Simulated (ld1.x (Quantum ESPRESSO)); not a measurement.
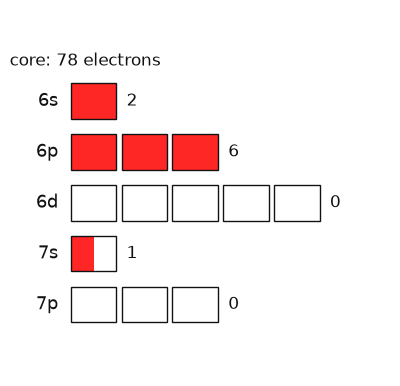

*The valence shells of the reference configuration: a box for each of the 2l + 1 orbitals, shaded by the share of the shell that is filled, with the electron count at the right.*

## Ra: pseudopotential generation (part 1 of 2)

System: radium (Ra, Z = 88), core [Xe] 4f14 5d10, reference valence 6s2 6p6 6d0 7s1 7p0 (an ion of charge +1), valence charge 10.
Method: PAW potential, LDA (PZ), scalar-relativistic, made with ld1.x (Quantum ESPRESSO) 7.5.

### The input
```
 &input
   title='Ra', zed=88., rel=1, dft='PZ', iswitch=3,
   config='[Rn] 6d0 7s1 7p0',
   nld=3, rlderiv=6.50, eminld=-5.0, emaxld=5.0, deld=0.02
 /
 &inputp
   pseudotype=3, lpaw=.true., tm=.true., lloc=-1, rcloc=2.40,
   nlcc=.true., new_core_ps=.true.,
   which_augfun='BG', rmatch_augfun=2.30,
   file_pseudopw='Ra.UPF', file_wfcaegen='ae.wfc', file_wfcncgen='nc.wfc', file_beta='beta', file_chi='chi', file_wfcusgen='us.wfc'
 /
6
6S  1  0   2.00   0.00  2.30  2.95  0.0
7S  2  0   1.00   0.00  2.30  2.95  0.0
6P  2  1   6.00   0.00  3.25  6.02  0.0
7P  3  1   0.00   0.00  3.25  6.02  0.0
6D  3  2   0.00   0.00  3.00  4.00  0.0
6D  3  2   0.00  -0.15  3.00  4.00  0.0
 &test
   configts(1)='6s2 6p6 6d0 7s1 7p0'
 /
```

### Input of the test run
```
 &input
   title='Ra', zed=88., rel=1, dft='PZ', iswitch=2,
   config='[Rn] 6d0 7s1 7p0'
 /
 &test
   file_pseudo='Ra.UPF', nconf=10,
   configts(1)='6s2 6p6 6d0 7s1 7p0',
   configts(2)='6s2 6p6 6d0 7s2 7p0',
   configts(3)='6s2 6p6 6d0 7s0 7p0',
   configts(4)='6s2 6p6 6d0 7s1.5 7p0',
   configts(5)='6s2 6p5 6d0 7s2 7p0',
   configts(6)='6s2 6p6 6d0.5 7s1.5 7p0',
   configts(7)='6s2 6p6 6d0 7s0 7p2',
   configts(8)='6s2 6p6 6d1 7s0 7p0',
   configts(9)='6s2 6p6 6d0 7s1 7p0', lsdts(9)=1,
   configts(10)='6s2 6p6 6d0 7s1.5 7p0', lsdts(10)=1
 /
```

Hardware: 1 CPU thread, shared host.

Command:
```bash
ld1.x < Ra.in > Ra.out
```

### The program's output
```
     Program LD1 v.7.5
     --------------------------- All-electron run ----------------------------

     Ra
     scalar relativistic calculation

     atomic number is 88.00
     dft =PZ   lsd =0 sic =0 latt =0  beta=0.20 tr2=1.0E-14
     Exchange-correlation= PZ
                           (   1   1   0   0   0   0   0)
     mesh =1287 r(mesh) =  99.25211 a.u. xmin = -7.00 dx = 0.01250
     1 Ry =  13.60569312 eV, c = 137.03599908

     n l     nl                  e(Ry)          e(Ha)          e(eV)
     1 0     1S 1( 2.00)     -7656.4286     -3828.2143   -104171.0177
     2 0     2S 1( 2.00)     -1407.5148      -703.7574    -19150.2147
     2 1     2P 1( 6.00)     -1185.9204      -592.9602    -16135.2696
     3 0     3S 1( 2.00)      -349.4339      -174.7170     -4754.2907
     3 1     3P 1( 6.00)      -287.2203      -143.6102     -3907.8316
     4 0     4S 1( 2.00)       -85.9876       -42.9938     -1169.9213
     4 1     4P 1( 6.00)       -65.6372       -32.8186      -893.0403
     3 2     3D 1(10.00)      -229.5857      -114.7928     -3123.6725
     5 0     5S 1( 2.00)       -18.2537        -9.1269      -248.3547
     5 1     5P 1( 6.00)       -12.1566        -6.0783      -165.3987
     4 2     4D 1(10.00)       -43.9428       -21.9714      -597.8726
     6 0     6S 1( 2.00)        -3.0083        -1.5041       -40.9295
     5 2     5D 1(10.00)        -5.5152        -2.7576       -75.0381
     4 3     4F 1(14.00)       -20.4776       -10.2388      -278.6116
     6 1     6P 1( 6.00)        -1.6445        -0.8223       -22.3747
     6 2     6D 1( 0.00)        -0.4653        -0.2327        -6.3313
     7 0     7S 1( 1.00)        -0.5850        -0.2925        -7.9599
     7 1     7P 1( 0.00)        -0.3514        -0.1757        -4.7814

     final scf error:  8.2E-15 reached in  24 iterations

     Etot =  -49922.661278 Ry,  -24961.330639 Ha, -679232.409228 eV

     Ekin =   57747.033226 Ry,   28873.516613 Ha,  785688.412841 eV
     Encl = -125588.780032 Ry,  -62794.390016 Ha,-1708722.400809 eV
     Eh   =   18765.964840 Ry,    9382.982420 Ha,  255323.958769 eV
     Exc  =    -846.879312 Ry,    -423.439656 Ha,  -11522.380029 eV

     normalization and overlap integrals

     s(1S/1S) =  1.000000  <r> =   0.0146  <r2> =    0.0003  r(max) =   0.0087
     s(2S/2S) =  1.000000  <r> =   0.0612  <r2> =    0.0045  r(max) =   0.0516
     s(2P/2P) =  1.000000  <r> =   0.0564  <r2> =    0.0039  r(max) =   0.0438
     s(3S/3S) =  1.000000  <r> =   0.1579  <r2> =    0.0285  r(max) =   0.1455
     s(3P/3P) =  1.000000  <r> =   0.1612  <r2> =    0.0301  r(max) =   0.1474
     s(4S/4S) =  1.000000  <r> =   0.3440  <r2> =    0.1335  r(max) =   0.3239
     s(4P/4P) =  1.000000  <r> =   0.3690  <r2> =    0.1546  r(max) =   0.3448
     s(3D/3D) =  1.000000  <r> =   0.1463  <r2> =    0.0250  r(max) =   0.1207
     s(5S/5S) =  1.000000  <r> =   0.7309  <r2> =    0.5974  r(max) =   0.6857
     s(5P/5P) =  1.000000  <r> =   0.8254  <r2> =    0.7652  r(max) =   0.7673
     s(4D/4D) =  1.000000  <r> =   0.3845  <r2> =    0.1702  r(max) =   0.3491
     s(6S/6S) =  1.000000  <r> =   1.6689  <r2> =    3.1156  r(max) =   1.5071
     s(5D/5D) =  1.000000  <r> =   0.9961  <r2> =    1.1306  r(max) =   0.8804
     s(4F/4F) =  1.000000  <r> =   0.3877  <r2> =    0.1772  r(max) =   0.3081
     s(6P/6P) =  1.000000  <r> =   2.0829  <r2> =    4.8922  r(max) =   1.8179
     s(6D/6D) =  1.000000  <r> =   3.5525  <r2> =   14.6368  r(max) =   2.8510
     s(7S/7S) =  1.000000  <r> =   4.2457  <r2> =   20.1322  r(max) =   3.8006
     s(7P/7P) =  1.000000  <r> =   5.5678  <r2> =   34.6203  r(max) =   5.0036

     ------------------------ End of All-electron run ------------------------

     --------------------- Generating PAW atomic setup --------------------

      Generating local potential from pseudized AE potential:
      Matching radius rcloc =   2.4000

      Local pseudo, rcloc= 2.393 Estimated cut-off energy=     4.22 Ry

      Computing core charge for nlcc:

       r > 1.35 : true rho core
      Core charge pseudized with two Bessel functions
      Integrated core pseudo-charge :  23.48
      Wfc-us  6S rcutus= 2.923  Estimated cut-off energy=     6.67 Ry
      Wfc-us  7S rcutus= 2.923  Estimated cut-off energy=    13.58 Ry
      Wfc-us  6P rcutus= 6.036  Estimated cut-off energy=     2.63 Ry
      Wfc-us  7P rcutus= 6.036  Estimated cut-off energy=     2.17 Ry
      Wfc-us  6D rcutus= 4.046  Estimated cut-off energy=     7.06 Ry
      Wfc-us  6D rcutus= 4.046  Estimated cut-off energy=     8.95 Ry

     Required augmentation: BG   radius:    2.300000
     Message from routine us2paw:
     WARNING: using Bloechl style augmentation functions is not a good idea, as analytical overlap are not implemented in pwscf: use BESSEL or GAUSS instead.
     Message from routine us2paw:
     WARNING: using Bloechl style augmentation functions is not a good idea, as analytical overlap are not implemented in pwscf: use BESSEL or GAUSS instead.
     Message from routine us2paw:
     WARNING: using Bloechl style augmentation functions is not a good idea, as analytical overlap are not implemented in pwscf: use BESSEL or GAUSS instead.
     Message from routine us2paw:
     WARNING: using Bloechl style augmentation functions is not a good idea, as analytical overlap are not implemented in pwscf: use BESSEL or GAUSS instead.
     Message from routine us2paw:
     WARNING: using Bloechl style augmentation functions is not a good idea, as analytical overlap are not implemented in pwscf: use BESSEL or GAUSS instead.
     Message from routine us2paw:
     WARNING: using Bloechl style augmentation functions is not a good idea, as analytical overlap are not implemented in pwscf: use BESSEL or GAUSS instead.
     Message from routine us2paw:
     WARNING: using Bloechl style augmentation functions is not a good idea, as analytical overlap are not implemented in pwscf: use BESSEL or GAUSS instead.
     Message from routine us2paw:
     WARNING: using Bloechl style augmentation functions is not a good idea, as analytical overlap are not implemented in pwscf: use BESSEL or GAUSS instead.
     Message from routine us2paw:
     WARNING: using Bloechl style augmentation functions is not a good idea, as analytical overlap are not implemented in pwscf: use BESSEL or GAUSS instead.
     Message from routine us2paw:
     WARNING: using Bloechl style augmentation functions is not a good idea, as analytical overlap are not implemented in pwscf: use BESSEL or GAUSS instead.
     Message from routine us2paw:
     WARNING: using Bloechl style augmentation functions is not a good idea, as analytical overlap are not implemented in pwscf: use BESSEL or GAUSS instead.
     Message from routine us2paw:
     WARNING: using Bloechl style augmentation functions is not a good idea, as analytical overlap are not implemented in pwscf: use BESSEL or GAUSS instead.
     Message from routine us2paw:
     WARNING: using Bloechl style augmentation functions is not a good idea, as analytical overlap are not implemented in pwscf: use BESSEL or GAUSS instead.
     Message from routine us2paw:
     WARNING: using Bloechl style augmentation functions is not a good idea, as analytical overlap are not implemented in pwscf: use BESSEL or GAUSS instead.
     Message from routine us2paw:
     WARNING: using Bloechl style augmentation functions is not a good idea, as analytical overlap are not implemented in pwscf: use BESSEL or GAUSS instead.
     Message from routine us2paw:
     WARNING: using Bloechl style augmentation functions is not a good idea, as analytical overlap are not implemented in pwscf: use BESSEL or GAUSS instead.
     Message from routine us2paw:
     WARNING: using Bloechl style augmentation functions is not a good idea, as analytical overlap are not implemented in pwscf: use BESSEL or GAUSS instead.
     Message from routine us2paw:
     WARNING: using Bloechl style augmentation functions is not a good idea, as analytical overlap are not implemented in pwscf: use BESSEL or GAUSS instead.
     Message from routine us2paw:
     WARNING: using Bloechl style augmentation functions is not a good idea, as analytical overlap are not implemented in pwscf: use BESSEL or GAUSS instead.
     Message from routine us2paw:
     WARNING: using Bloechl style augmentation functions is not a good idea, as analytical overlap are not implemented in pwscf: use BESSEL or GAUSS instead.
     Message from routine us2paw:
     WARNING: using Bloechl style augmentation functions is not a good idea, as analytical overlap are not implemented in pwscf: use BESSEL or GAUSS instead.
     Message from routine us2paw:
     WARNING: using Bloechl style augmentation functions is not a good idea, as analytical overlap are not implemented in pwscf: use BESSEL or GAUSS instead.
     Message from routine us2paw:
     WARNING: using Bloechl style augmentation functions is not a good idea, as analytical overlap are not implemented in pwscf: use BESSEL or GAUSS instead.
     Message from routine us2paw:
     WARNING: using Bloechl style augmentation functions is not a good idea, as analytical overlap are not implemented in pwscf: use BESSEL or GAUSS instead.
     Message from routine us2paw:
     WARNING: using Bloechl style augmentation functions is not a good idea, as analytical overlap are not implemented in pwscf: use BESSEL or GAUSS instead.
     Message from routine us2paw:
     WARNING: using Bloechl style augmentation functions is not a good idea, as analytical overlap are not implemented in pwscf: use BESSEL or GAUSS instead.
     Message from routine us2paw:
     WARNING: using Bloechl style augmentation functions is not a good idea, as analytical overlap are not implemented in pwscf: use BESSEL or GAUSS instead.
     Gaussians generated with zeta:     5.981215

     Estimated PAW energy = -884.992760 Ryd

     The PAW screened D coefficients
     4.18701     3.66037     0.00000     0.00000     0.00000     0.00000
     3.66037     2.56984     0.00000     0.00000     0.00000     0.00000
     0.00000     0.00000    -1.58605    -0.19194     0.00000     0.00000
     0.00000     0.00000    -0.19194     0.43034     0.00000     0.00000
     0.00000     0.00000     0.00000     0.00000     0.08798     0.07935
     0.00000     0.00000     0.00000     0.00000     0.07935     0.07028

     The PAW descreened D coefficients (US)
    -0.24245    -3.68858     0.00000     0.00000     0.00000     0.00000
    -3.68858    -3.58553     0.00000     0.00000     0.00000     0.00000
     0.00000     0.00000    20.24097     3.74980     0.00000     0.00000
     0.00000     0.00000     3.74980    -4.38601     0.00000     0.00000
     0.00000     0.00000     0.00000     0.00000     1.70273     1.28503
     0.00000     0.00000     0.00000     0.00000     1.28503     0.96416

     ------------------- End of pseudopotential generation -------------------
```

(Continued in part 2.) Outcome of the run: generated; the Bessel test doesn't meet the 7s level; ld1.x warns of wrong node counts.

Run time: the run behind this took 1.9 s of wall time on one thread (processor not recorded).
